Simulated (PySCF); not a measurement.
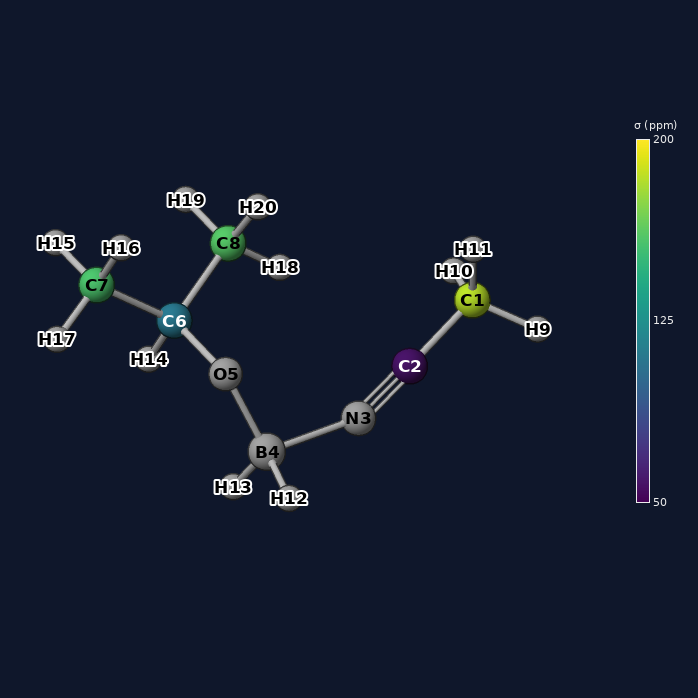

Atoms are coloured by their isotropic NMR shieldings (C only, the others grey). Geometry: an image of a reaction path computed with GFN2-xTB, not a minimum. Level of theory: GIAO PBE0/pcSseg-1 NMR shielding, non-relativistic, gas phase (PySCF 2.14.0).

Give the isotropic NMR shieldings of the C atoms atom by atom.

| atom | σ (ppm) |
| --- | --- |
| C1 | 183.8 |
| C2 | 57.7 |
| C6 | 110.1 |
| C7 | 157.8 |
| C8 | 160.2 |

Time and hardware: the PBE0/pcSseg-1 NMR shielding run behind this took 32 s of wall time on one thread of Intel Xeon Platinum 8488C. Shared host.
